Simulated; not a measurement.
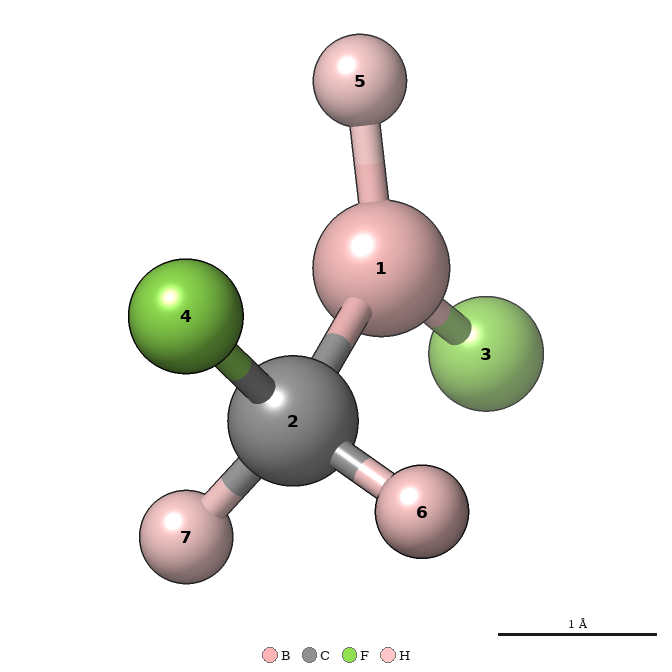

Orthographic view. Atoms fade into the background with distance from the viewer. Computed geometry: PBE0-D4/def2-TZVP optimisation. No frequency run is at hand to confirm it as a minimum.

Write a Z-matrix (Å, degrees) in the order of the atom numbers, with these reference atoms: 2 to 1; 3 to 1, 2; 4 to 2, 1, 3; 5 to 1, 3, 2; 6 to 2, 4, 1; 7 to 2, 6, 4.

```
B  
C    1   1.567
F    1   1.323   2   117.3
F    2   1.384   1   112.8   3  -179.9
H    1   1.196   3   118.4   2   180.0
H    2   1.099   4   108.5   1   122.5
H    2   1.099   6   106.1   4  -116.5
```

Time and hardware: the PBE0-D4/def2-TZVP run behind this (7 atoms in its input) took 14 s (wall time) on 2 threads of Arm Neoverse V1. The host was shared, so the time is rough. The program was a development build.
